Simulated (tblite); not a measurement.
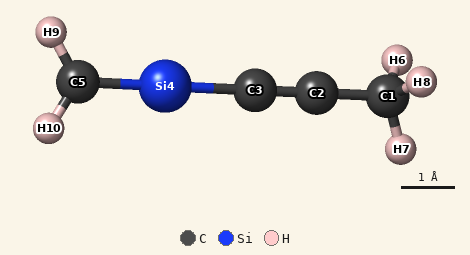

The input geometry (ball-and-stick view, seen at a tilt; atoms are numbered from 1 in the order of the input). Bond lengths as drawn: C–C 1.22 to 1.42 Å, C–H 1.08 to 1.09 Å and C–Si 1.74 to 1.79 Å.

# C4H5Si (charge +1): frequency calculation

C4H5Si, charge +1, computed with GFN2-xTB harmonic vibrations, gas phase (tblite 0.8.0).

## What the program printed
```
mode    cm-1     km/mol
  1     -27.1      0.05
  2      78.6     34.01
  3      99.7      0.24
  4     130.4     69.36
  5     267.2     32.56
  6     307.0      0.02
  7     334.3      5.06
  8     350.8      0.97
  9     562.5     40.43
 10     746.8     57.84
 11     967.1     21.94
 12     969.9     22.25
 13    1097.2     26.77
 14    1223.4      0.80
 15    1326.5    121.99
 16    1365.5     38.19
 17    1368.6     29.82
 18    1368.8     29.05
 19    2227.9    920.34
 20    2996.1      3.85
 21    2998.2      3.55
 22    3004.6     21.37
 23    3019.1    111.87
 24    3059.1     39.69
ZPE 178.820  H(298)-E 202.188  G(298)-E 97.190 kJ/mol  S 352.16 J/(mol K)
```

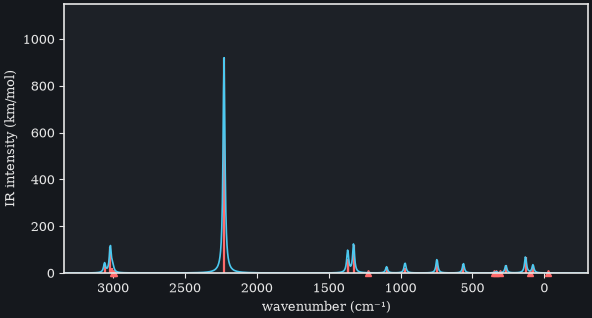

Harmonic infrared spectrum, unscaled: sticks (degenerate modes added up, dark ones marked on the axis) with a Lorentzian envelope of 16 cm⁻¹ full width, scaled to the tallest stick; imaginary modes are drawn at negative wavenumbers. 24 modes from 27i to 3059 cm⁻¹, 1 imaginary beyond 8i (27i cm⁻¹): not a clean minimum; so soft a mode can be a shallow saddle, an incomplete relaxation or noise of the force constants. The strongest line is at 2228 cm⁻¹ (920 km/mol).

This output came from the following input.

## The input
```
{"job": {"kind": "ir", "xc": "GFN2-xTB", "basis": "xTB"}, "charge": 1, "multiplicity": 1}
C      3.882747    -0.421298    -0.088186
C      2.575096     0.115743    -0.014385
C      1.447097     0.579955     0.043421
Si    -0.208068     1.262360     0.136401
C     -1.809393     1.929240     0.228116
H      4.567919     0.320242    -0.502355
H      3.888070    -1.303150    -0.731305
H      4.228816    -0.707609     0.906295
H     -1.972701     2.944541     0.564047
H     -2.679202     1.344671    -0.040558
```

The first line tells a small driver script what to run in tblite; the rest is the geometry in Å.

Launch command:
```bash
OMP_NUM_THREADS=1 python <driver script> task.json out
```

## Key numbers

- outcome: converged
- total energy: −334.2234 eV
- zero-point energy: 42.7390 kcal/mol
- hardware: 1 CPU thread, shared host
- peak memory: 0.37 GiB

The GFN2-xTB harmonic vibrations run behind this (10 atoms in its input) took 0.2 s on one thread of Arm Neoverse V2. The machine was shared, so the time is rough.
